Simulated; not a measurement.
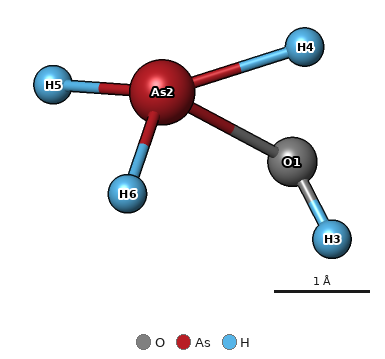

Figure 1. The structure as given in the input (ball-and-stick view, seen at a tilt; atoms are numbered from 1 in the order of the input).

Molecular dynamics of AsH4O (charge +1) (part 1 of 3)

System: AsH4O, charge +1.
Method: RKS r2SCAN-D4/def2-SVP.

It belongs to a series of runs on one base structure; here: dynamics from the highest image of the converged band. Figures and captions count atoms from 1; the log counts them from 0 in places.

What the program printed:
```
Engine: dft, x86_64-unknown-linux-gnu
Functional definition: r2SCAN
  parameter k0 = 0.174
  parameter k1 = 0.065
  parameter a1 = 4.9479
  exchange = r2scan_x(k0 = k0, k1 = k1, a1 = a1)
  correlation = r2scan_c
738 factors; their error is unknown
mean field evaluation 1: about -62915.8743 eV, gradient 9.1e1 eV
mean field evaluation 2: about -62734.4217 eV, gradient 2.2e2 eV
mean field evaluation 4: about -62931.4487 eV, gradient 2.0e1 eV
mean field evaluation 8: about -62932.5838 eV, gradient 7.0e-2 eV
mean field evaluation 16: about -62932.5413 eV, gradient 8.8e-6 eV
mean field -62932.54132263 eV, -2312.7282363980 hartree, gradient 9.0e-6 eV, S^2 0.000000; 0 other end points of the search recorded, 0 dependent functions left out
the calculation of the forces begins
reference -62932.54132983 eV, -2312.7282366627 hartree; 22, 22 occupied and 44, 44 virtual orbitals, 738 factors
md step     0: t =     0.00 fs  T =   300.0 K  F+E_penalty+E_count = -62932.55346213 eV  E_kin = 0.155112 eV  conserved = -62932.39835013 eV  (27 SCF iters)
these checks for a lower state are left out or cut short: starts, cluster_reference, orbital_swaps, neighbouring_geometries, increment
738 factors; their error is unknown
mean field -62932.53662462 eV, -2312.7280637493 hartree, gradient 1.4e-5 eV, S^2 0.000000; 0 other end points of the search recorded, 0 dependent functions left out
the calculation of the forces begins
reference -62932.53663184 eV, -2312.7280640148 hartree; 22, 22 occupied and 44, 44 virtual orbitals, 738 factors
md step     1: t =     0.50 fs  T =   291.1 K  F+E_penalty+E_count = -62932.54876390 eV  E_kin = 0.150531 eV  conserved = -62932.39823302 eV  (27 SCF iters)
[... from here on the SCF iterations and repeated set-up lines of each step are left out, up to the last step ...]
md step     2: t =     1.00 fs  T =   267.6 K  F+E_penalty+E_count = -62932.53633492 eV  E_kin = 0.138356 eV  conserved = -62932.39797903 eV  (27 SCF iters)
md step     3: t =     1.50 fs  T =   236.7 K  F+E_penalty+E_count = -62932.52009625 eV  E_kin = 0.122401 eV  conserved = -62932.39769531 eV  (28 SCF iters)
md step     4: t =     2.00 fs  T =   207.0 K  F+E_penalty+E_count = -62932.50450753 eV  E_kin = 0.107038 eV  conserved = -62932.39746966 eV  (28 SCF iters)
md step     5: t =     2.50 fs  T =   185.3 K  F+E_penalty+E_count = -62932.49315164 eV  E_kin = 0.095796 eV  conserved = -62932.39735608 eV  (28 SCF iters)
md step     6: t =     3.00 fs  T =   175.0 K  F+E_penalty+E_count = -62932.48784162 eV  E_kin = 0.090467 eV  conserved = -62932.39737482 eV  (28 SCF iters)
md step     7: t =     3.50 fs  T =   175.6 K  F+E_penalty+E_count = -62932.48828539 eV  E_kin = 0.090772 eV  conserved = -62932.39751310 eV  (28 SCF iters)
md step     8: t =     4.00 fs  T =   182.9 K  F+E_penalty+E_count = -62932.49229954 eV  E_kin = 0.094575 eV  conserved = -62932.39772474 eV  (28 SCF iters)
md step     9: t =     4.50 fs  T =   190.8 K  F+E_penalty+E_count = -62932.49658313 eV  E_kin = 0.098654 eV  conserved = -62932.39792908 eV  (28 SCF iters)
md step    10: t =     5.00 fs  T =   193.4 K  F+E_penalty+E_count = -62932.49802113 eV  E_kin = 0.099996 eV  conserved = -62932.39802536 eV  (28 SCF iters)
md step    11: t =     5.50 fs  T =   188.2 K  F+E_penalty+E_count = -62932.49524282 eV  E_kin = 0.097305 eV  conserved = -62932.39793744 eV  (28 SCF iters)
md step    12: t =     6.00 fs  T =   178.1 K  F+E_penalty+E_count = -62932.48973927 eV  E_kin = 0.092064 eV  conserved = -62932.39767539 eV  (28 SCF iters)
md step    13: t =     6.50 fs  T =   170.7 K  F+E_penalty+E_count = -62932.48561824 eV  E_kin = 0.088250 eV  conserved = -62932.39736838 eV  (28 SCF iters)
md step    14: t =     7.00 fs  T =   174.8 K  F+E_penalty+E_count = -62932.48760523 eV  E_kin = 0.090404 eV  conserved = -62932.39720127 eV  (27 SCF iters)
md step    15: t =     7.50 fs  T =   195.4 K  F+E_penalty+E_count = -62932.49829929 eV  E_kin = 0.101031 eV  conserved = -62932.39726815 eV  (27 SCF iters)
md step    16: t =     8.00 fs  T =   230.7 K  F+E_penalty+E_count = -62932.51676904 eV  E_kin = 0.119280 eV  conserved = -62932.39748890 eV  (27 SCF iters)
md step    17: t =     8.50 fs  T =   274.8 K  F+E_penalty+E_count = -62932.53974015 eV  E_kin = 0.142072 eV  conserved = -62932.39766790 eV  (27 SCF iters)
md step    18: t =     9.00 fs  T =   322.7 K  F+E_penalty+E_count = -62932.56450237 eV  E_kin = 0.166861 eV  conserved = -62932.39764179 eV  (27 SCF iters)
md step    19: t =     9.50 fs  T =   375.3 K  F+E_penalty+E_count = -62932.59141641 eV  E_kin = 0.194048 eV  conserved = -62932.39736838 eV  (27 SCF iters)
md step    20: t =    10.00 fs  T =   440.5 K  F+E_penalty+E_count = -62932.62466109 eV  E_kin = 0.227750 eV  conserved = -62932.39691121 eV  (27 SCF iters)
md step    21: t =    10.50 fs  T =   531.8 K  F+E_penalty+E_count = -62932.67134797 eV  E_kin = 0.274968 eV  conserved = -62932.39638043 eV  (27 SCF iters)
md step    22: t =    11.00 fs  T =   665.3 K  F+E_penalty+E_count = -62932.73987064 eV  E_kin = 0.343984 eV  conserved = -62932.39588693 eV  (27 SCF iters)
md step    23: t =    11.50 fs  T =   856.1 K  F+E_penalty+E_count = -62932.83819637 eV  E_kin = 0.442658 eV  conserved = -62932.39553857 eV  (27 SCF iters)
md step    24: t =    12.00 fs  T =  1115.5 K  F+E_penalty+E_count = -62932.97222401 eV  E_kin = 0.576737 eV  conserved = -62932.39548695 eV  (27 SCF iters)
md step    25: t =    12.50 fs  T =  1446.0 K  F+E_penalty+E_count = -62933.14362931 eV  E_kin = 0.747629 eV  conserved = -62932.39600001 eV  (26 SCF iters)
md step    26: t =    13.00 fs  T =  1834.9 K  F+E_penalty+E_count = -62933.34623453 eV  E_kin = 0.948719 eV  conserved = -62932.39751562 eV  (28 SCF iters, 3 dispersion substeps)
md step    27: t =    13.50 fs  T =  2243.3 K  F+E_penalty+E_count = -62933.56034939 eV  E_kin = 1.159875 eV  conserved = -62932.40047445 eV  (28 SCF iters, 3 dispersion substeps)
md step    28: t =    14.00 fs  T =  2598.6 K  F+E_penalty+E_count = -62933.74806423 eV  E_kin = 1.343586 eV  conserved = -62932.40447792 eV  (27 SCF iters, 3 dispersion substeps)
md step    29: t =    14.50 fs  T =  2814.1 K  F+E_penalty+E_count = -62933.86172961 eV  E_kin = 1.455021 eV  conserved = -62932.40670896 eV  (27 SCF iters, 3 dispersion substeps)
md step    30: t =    15.00 fs  T =  2867.4 K  F+E_penalty+E_count = -62933.88493794 eV  E_kin = 1.482583 eV  conserved = -62932.40235543 eV  (26 SCF iters, 3 dispersion substeps)
md step    31: t =    15.50 fs  T =  2897.9 K  F+E_penalty+E_count = -62933.89097074 eV  E_kin = 1.498314 eV  conserved = -62932.39265673 eV  (26 SCF iters, 3 dispersion substeps)
md step    32: t =    16.00 fs  T =  3135.0 K  F+E_penalty+E_count = -62934.01154030 eV  E_kin = 1.620943 eV  conserved = -62932.39059735 eV  (26 SCF iters, 3 dispersion substeps)
md step    33: t =    16.50 fs  T =  3616.2 K  F+E_penalty+E_count = -62934.27064952 eV  E_kin = 1.869716 eV  conserved = -62932.40093389 eV  (26 SCF iters, 3 dispersion substeps)
md step    34: t =    17.00 fs  T =  4100.4 K  F+E_penalty+E_count = -62934.53058139 eV  E_kin = 2.120082 eV  conserved = -62932.41049928 eV  (27 SCF iters, 3 dispersion substeps)
md step    35: t =    17.50 fs  T =  4339.3 K  F+E_penalty+E_count = -62934.65524019 eV  E_kin = 2.243577 eV  conserved = -62932.41166280 eV  (27 SCF iters, 3 dispersion substeps)
md step    36: t =    18.00 fs  T =  4276.0 K  F+E_penalty+E_count = -62934.61872837 eV  E_kin = 2.210876 eV  conserved = -62932.40785221 eV  (26 SCF iters, 3 dispersion substeps)
md step    37: t =    18.50 fs  T =  3995.8 K  F+E_penalty+E_count = -62934.46944805 eV  E_kin = 2.066011 eV  conserved = -62932.40343693 eV  (24 SCF iters, 3 dispersion substeps)
md step    38: t =    19.00 fs  T =  3615.9 K  F+E_penalty+E_count = -62934.26966026 eV  E_kin = 1.869548 eV  conserved = -62932.40011207 eV  (27 SCF iters, 3 dispersion substeps)
md step    39: t =    19.50 fs  T =  3230.7 K  F+E_penalty+E_count = -62934.06839537 eV  E_kin = 1.670401 eV  conserved = -62932.39799397 eV  (27 SCF iters, 3 dispersion substeps)
md step    40: t =    20.00 fs  T =  2903.0 K  F+E_penalty+E_count = -62933.89771401 eV  E_kin = 1.500943 eV  conserved = -62932.39677140 eV  (27 SCF iters, 3 dispersion substeps)
md step    41: t =    20.50 fs  T =  2669.6 K  F+E_penalty+E_count = -62933.77641594 eV  E_kin = 1.380287 eV  conserved = -62932.39612895 eV  (27 SCF iters, 3 dispersion substeps)
md step    42: t =    21.00 fs  T =  2550.4 K  F+E_penalty+E_count = -62933.71451080 eV  E_kin = 1.318645 eV  conserved = -62932.39586561 eV  (27 SCF iters, 3 dispersion substeps)
md step    43: t =    21.50 fs  T =  2553.5 K  F+E_penalty+E_count = -62933.71612675 eV  E_kin = 1.320255 eV  conserved = -62932.39587174 eV  (27 SCF iters, 3 dispersion substeps)
md step    44: t =    22.00 fs  T =  2678.6 K  F+E_penalty+E_count = -62933.78103613 eV  E_kin = 1.384927 eV  conserved = -62932.39610938 eV  (27 SCF iters, 3 dispersion substeps)
md step    45: t =    22.50 fs  T =  2917.8 K  F+E_penalty+E_count = -62933.90522567 eV  E_kin = 1.508606 eV  conserved = -62932.39661927 eV  (27 SCF iters, 3 dispersion substeps)
md step    46: t =    23.00 fs  T =  3254.8 K  F+E_penalty+E_count = -62934.08042263 eV  E_kin = 1.682868 eV  conserved = -62932.39755419 eV  (28 SCF iters, 3 dispersion substeps)
md step    47: t =    23.50 fs  T =  3660.5 K  F+E_penalty+E_count = -62934.29189737 eV  E_kin = 1.892623 eV  conserved = -62932.39927456 eV  (28 SCF iters, 3 dispersion substeps)
md step    48: t =    24.00 fs  T =  4082.5 K  F+E_penalty+E_count = -62934.51318029 eV  E_kin = 2.110808 eV  conserved = -62932.40237279 eV  (28 SCF iters, 3 dispersion substeps)
md step    49: t =    24.50 fs  T =  4430.7 K  F+E_penalty+E_count = -62934.69818816 eV  E_kin = 2.290841 eV  conserved = -62932.40734755 eV  (27 SCF iters, 3 dispersion substeps)
md step    50: t =    25.00 fs  T =  4571.5 K  F+E_penalty+E_count = -62934.77675980 eV  E_kin = 2.363663 eV  conserved = -62932.41309658 eV  (27 SCF iters, 3 dispersion substeps)
md step    51: t =    25.50 fs  T =  4375.9 K  F+E_penalty+E_count = -62934.67649863 eV  E_kin = 2.262529 eV  conserved = -62932.41396993 eV  (27 SCF iters, 3 dispersion substeps)
md step    52: t =    26.00 fs  T =  3877.0 K  F+E_penalty+E_count = -62934.40638585 eV  E_kin = 2.004565 eV  conserved = -62932.40182122 eV  (27 SCF iters, 3 dispersion substeps)
md step    53: t =    26.50 fs  T =  3418.0 K  F+E_penalty+E_count = -62934.15172197 eV  E_kin = 1.767241 eV  conserved = -62932.38448142 eV  (27 SCF iters, 3 dispersion substeps)
md step    54: t =    27.00 fs  T =  3398.4 K  F+E_penalty+E_count = -62934.14449052 eV  E_kin = 1.757114 eV  conserved = -62932.38737679 eV  (24 SCF iters, 3 dispersion substeps)
md step    55: t =    27.50 fs  T =  3756.8 K  F+E_penalty+E_count = -62934.34793334 eV  E_kin = 1.942415 eV  conserved = -62932.40551875 eV  (24 SCF iters, 3 dispersion substeps)
md step    56: t =    28.00 fs  T =  4062.6 K  F+E_penalty+E_count = -62934.51476316 eV  E_kin = 2.100541 eV  conserved = -62932.41422247 eV  (26 SCF iters, 3 dispersion substeps)
md step    57: t =    28.50 fs  T =  4045.5 K  F+E_penalty+E_count = -62934.50295040 eV  E_kin = 2.091668 eV  conserved = -62932.41128243 eV  (27 SCF iters, 3 dispersion substeps)
md step    58: t =    29.00 fs  T =  3732.3 K  F+E_penalty+E_count = -62934.33493974 eV  E_kin = 1.929755 eV  conserved = -62932.40518465 eV  (26 SCF iters, 3 dispersion substeps)
md step    59: t =    29.50 fs  T =  3269.6 K  F+E_penalty+E_count = -62934.09094366 eV  E_kin = 1.690526 eV  conserved = -62932.40041729 eV  (25 SCF iters, 3 dispersion substeps)
md step    60: t =    30.00 fs  T =  2788.5 K  F+E_penalty+E_count = -62933.83941227 eV  E_kin = 1.441780 eV  conserved = -62932.39763182 eV  (26 SCF iters, 3 dispersion substeps)
md step    61: t =    30.50 fs  T =  2370.9 K  F+E_penalty+E_count = -62933.62214523 eV  E_kin = 1.225856 eV  conserved = -62932.39628893 eV  (27 SCF iters, 3 dispersion substeps)
md step    62: t =    31.00 fs  T =  2057.9 K  F+E_penalty+E_count = -62933.45981983 eV  E_kin = 1.064029 eV  conserved = -62932.39579068 eV  (27 SCF iters, 3 dispersion substeps)
md step    63: t =    31.50 fs  T =  1865.4 K  F+E_penalty+E_count = -62933.36018817 eV  E_kin = 0.964468 eV  conserved = -62932.39572014 eV  (27 SCF iters, 3 dispersion substeps)
md step    64: t =    32.00 fs  T =  1795.7 K  F+E_penalty+E_count = -62933.32429774 eV  E_kin = 0.928462 eV  conserved = -62932.39583602 eV  (27 SCF iters, 3 dispersion substeps)
md step    65: t =    32.50 fs  T =  1845.3 K  F+E_penalty+E_count = -62933.35014287 eV  E_kin = 0.954114 eV  conserved = -62932.39602878 eV  (27 SCF iters, 3 dispersion substeps)
md step    66: t =    33.00 fs  T =  2007.6 K  F+E_penalty+E_count = -62933.43434930 eV  E_kin = 1.038018 eV  conserved = -62932.39633100 eV  (27 SCF iters, 3 dispersion substeps)
md step    67: t =    33.50 fs  T =  2272.2 K  F+E_penalty+E_count = -62933.57178055 eV  E_kin = 1.174802 eV  conserved = -62932.39697861 eV  (27 SCF iters, 3 dispersion substeps)
md step    68: t =    34.00 fs  T =  2618.0 K  F+E_penalty+E_count = -62933.75206450 eV  E_kin = 1.353596 eV  conserved = -62932.39846806 eV  (25 SCF iters, 3 dispersion substeps)
md step    69: t =    34.50 fs  T =  2999.5 K  F+E_penalty+E_count = -62933.95234548 eV  E_kin = 1.550885 eV  conserved = -62932.40146028 eV  (25 SCF iters, 3 dispersion substeps)
md step    70: t =    35.00 fs  T =  3330.7 K  F+E_penalty+E_count = -62934.12843333 eV  E_kin = 1.722110 eV  conserved = -62932.40632366 eV  (25 SCF iters, 3 dispersion substeps)
md step    71: t =    35.50 fs  T =  3481.6 K  F+E_penalty+E_count = -62934.21195232 eV  E_kin = 1.800150 eV  conserved = -62932.41180188 eV  (25 SCF iters, 3 dispersion substeps)
md step    72: t =    36.00 fs  T =  3327.5 K  F+E_penalty+E_count = -62934.13334627 eV  E_kin = 1.720456 eV  conserved = -62932.41288998 eV  (28 SCF iters, 3 dispersion substeps)
md step    73: t =    36.50 fs  T =  2886.9 K  F+E_penalty+E_count = -62933.89556567 eV  E_kin = 1.492628 eV  conserved = -62932.40293811 eV  (27 SCF iters, 3 dispersion substeps)
md step    74: t =    37.00 fs  T =  2445.9 K  F+E_penalty+E_count = -62933.65260319 eV  E_kin = 1.264641 eV  conserved = -62932.38796212 eV  (27 SCF iters, 3 dispersion substeps)
md step    75: t =    37.50 fs  T =  2359.3 K  F+E_penalty+E_count = -62933.60839554 eV  E_kin = 1.219867 eV  conserved = -62932.38852896 eV  (27 SCF iters, 3 dispersion substeps)
md step    76: t =    38.00 fs  T =  2617.6 K  F+E_penalty+E_count = -62933.75649544 eV  E_kin = 1.353406 eV  conserved = -62932.40308961 eV  (27 SCF iters, 3 dispersion substeps)
md step    77: t =    38.50 fs  T =  2873.6 K  F+E_penalty+E_count = -62933.89725999 eV  E_kin = 1.485765 eV  conserved = -62932.41149462 eV  (27 SCF iters, 3 dispersion substeps)
md step    78: t =    39.00 fs  T =  2873.5 K  F+E_penalty+E_count = -62933.89550610 eV  E_kin = 1.485735 eV  conserved = -62932.40977097 eV  (25 SCF iters, 3 dispersion substeps)
md step    79: t =    39.50 fs  T =  2615.6 K  F+E_penalty+E_count = -62933.75695325 eV  E_kin = 1.352372 eV  conserved = -62932.40458110 eV  (25 SCF iters, 3 dispersion substeps)
md step    80: t =    40.00 fs  T =  2219.0 K  F+E_penalty+E_count = -62933.54753070 eV  E_kin = 1.147297 eV  conserved = -62932.40023358 eV  (25 SCF iters, 3 dispersion substeps)
md step    81: t =    40.50 fs  T =  1800.3 K  F+E_penalty+E_count = -62933.32846395 eV  E_kin = 0.930849 eV  conserved = -62932.39761531 eV  (25 SCF iters, 3 dispersion substeps)
md step    82: t =    41.00 fs  T =  1435.6 K  F+E_penalty+E_count = -62933.13856140 eV  E_kin = 0.742254 eV  conserved = -62932.39630746 eV  (27 SCF iters, 3 dispersion substeps)
md step    83: t =    41.50 fs  T =  1164.8 K  F+E_penalty+E_count = -62932.99797098 eV  E_kin = 0.602248 eV  conserved = -62932.39572271 eV  (27 SCF iters, 3 dispersion substeps)
md step    84: t =    42.00 fs  T =  1006.8 K  F+E_penalty+E_count = -62932.91602320 eV  E_kin = 0.520581 eV  conserved = -62932.39544209 eV  (27 SCF iters, 3 dispersion substeps)
md step    85: t =    42.50 fs  T =   970.8 K  F+E_penalty+E_count = -62932.89722447 eV  E_kin = 0.501929 eV  conserved = -62932.39529542 eV  (27 SCF iters, 3 dispersion substeps)
md step    86: t =    43.00 fs  T =  1060.5 K  F+E_penalty+E_count = -62932.94370154 eV  E_kin = 0.548325 eV  conserved = -62932.39537633 eV  (27 SCF iters, 3 dispersion substeps)
md step    87: t =    43.50 fs  T =  1272.1 K  F+E_penalty+E_count = -62933.05373759 eV  E_kin = 0.657707 eV  conserved = -62932.39603075 eV  (27 SCF iters, 3 dispersion substeps)
md step    88: t =    44.00 fs  T =  1583.7 K  F+E_penalty+E_count = -62933.21664428 eV  E_kin = 0.818812 eV  conserved = -62932.39783235 eV  (28 SCF iters, 3 dispersion substeps)
md step    89: t =    44.50 fs  T =  1940.0 K  F+E_penalty+E_count = -62933.40462686 eV  E_kin = 1.003059 eV  conserved = -62932.40156801 eV  (28 SCF iters, 3 dispersion substeps)
md step    90: t =    45.00 fs  T =  2233.3 K  F+E_penalty+E_count = -62933.56266927 eV  E_kin = 1.154705 eV  conserved = -62932.40796399 eV  (28 SCF iters, 3 dispersion substeps)
md step    91: t =    45.50 fs  T =  2295.0 K  F+E_penalty+E_count = -62933.60261936 eV  E_kin = 1.186619 eV  conserved = -62932.41600055 eV  (28 SCF iters, 3 dispersion substeps)
md step    92: t =    46.00 fs  T =  1954.7 K  F+E_penalty+E_count = -62933.42926773 eV  E_kin = 1.010644 eV  conserved = -62932.41862400 eV  (28 SCF iters, 3 dispersion substeps)
md step    93: t =    46.50 fs  T =  1255.4 K  F+E_penalty+E_count = -62933.05265166 eV  E_kin = 0.649077 eV  conserved = -62932.40357430 eV  (28 SCF iters, 3 dispersion substeps)
md step    94: t =    47.00 fs  T =   685.1 K  F+E_penalty+E_count = -62932.73445184 eV  E_kin = 0.354222 eV  conserved = -62932.38023034 eV  (28 SCF iters, 3 dispersion substeps)
md step    95: t =    47.50 fs  T =   813.2 K  F+E_penalty+E_count = -62932.80629101 eV  E_kin = 0.420445 eV  conserved = -62932.38584567 eV  (27 SCF iters, 3 dispersion substeps)
md step    96: t =    48.00 fs  T =  1511.2 K  F+E_penalty+E_count = -62933.19172698 eV  E_kin = 0.781373 eV  conserved = -62932.41035422 eV  (28 SCF iters, 3 dispersion substeps)
md step    97: t =    48.50 fs  T =  2146.9 K  F+E_penalty+E_count = -62933.52921577 eV  E_kin = 1.110056 eV  conserved = -62932.41916014 eV  (28 SCF iters, 3 dispersion substeps)
md step    98: t =    49.00 fs  T =  2372.0 K  F+E_penalty+E_count = -62933.64001789 eV  E_kin = 1.226438 eV  conserved = -62932.41358026 eV  (28 SCF iters, 3 dispersion substeps)
md step    99: t =    49.50 fs  T =  2243.3 K  F+E_penalty+E_count = -62933.56551232 eV  E_kin = 1.159851 eV  conserved = -62932.40566159 eV  (28 SCF iters, 3 dispersion substeps)
md step   100: t =    50.00 fs  T =  1946.3 K  F+E_penalty+E_count = -62933.40641296 eV  E_kin = 1.006334 eV  conserved = -62932.40007895 eV  (28 SCF iters, 3 dispersion substeps)
md step   101: t =    50.50 fs  T =  1634.1 K  F+E_penalty+E_count = -62933.24185778 eV  E_kin = 0.844913 eV  conserved = -62932.39694458 eV  (28 SCF iters, 3 dispersion substeps)
md step   102: t =    51.00 fs  T =  1398.9 K  F+E_penalty+E_count = -62933.11876145 eV  E_kin = 0.723297 eV  conserved = -62932.39546426 eV  (28 SCF iters, 3 dispersion substeps)
md step   103: t =    51.50 fs  T =  1286.5 K  F+E_penalty+E_count = -62933.06017193 eV  E_kin = 0.665156 eV  conserved = -62932.39501557 eV  (28 SCF iters, 3 dispersion substeps)
md step   104: t =    52.00 fs  T =  1312.1 K  F+E_penalty+E_count = -62933.07361683 eV  E_kin = 0.678425 eV  conserved = -62932.39519200 eV  (27 SCF iters, 3 dispersion substeps)
md step   105: t =    52.50 fs  T =  1472.4 K  F+E_penalty+E_count = -62933.15703545 eV  E_kin = 0.761297 eV  conserved = -62932.39573815 eV  (28 SCF iters, 3 dispersion substeps)
md step   106: t =    53.00 fs  T =  1752.3 K  F+E_penalty+E_count = -62933.30257410 eV  E_kin = 0.905990 eV  conserved = -62932.39658420 eV  (28 SCF iters, 3 dispersion substeps)
md step   107: t =    53.50 fs  T =  2126.9 K  F+E_penalty+E_count = -62933.49763679 eV  E_kin = 1.099718 eV  conserved = -62932.39791898 eV  (28 SCF iters, 3 dispersion substeps)
md step   108: t =    54.00 fs  T =  2556.8 K  F+E_penalty+E_count = -62933.72216604 eV  E_kin = 1.321966 eV  conserved = -62932.40020017 eV  (28 SCF iters, 3 dispersion substeps)
md step   109: t =    54.50 fs  T =  2975.3 K  F+E_penalty+E_count = -62933.94231324 eV  E_kin = 1.538349 eV  conserved = -62932.40396473 eV  (28 SCF iters, 3 dispersion substeps)
md step   110: t =    55.00 fs  T =  3277.8 K  F+E_penalty+E_count = -62934.10390604 eV  E_kin = 1.694776 eV  conserved = -62932.40913033 eV  (28 SCF iters, 3 dispersion substeps)
```

The r2SCAN-D4/def2-SVP dynamics run behind this (6 atoms in its input) took 3.7 min of wall time on one thread (processor not recorded). Command: `dft run input.yaml --threads 1 --pin off --max-ram 2048MiB --backend cpu --events-out ev --progress --plain --runs-dir out`. The program was a development build.
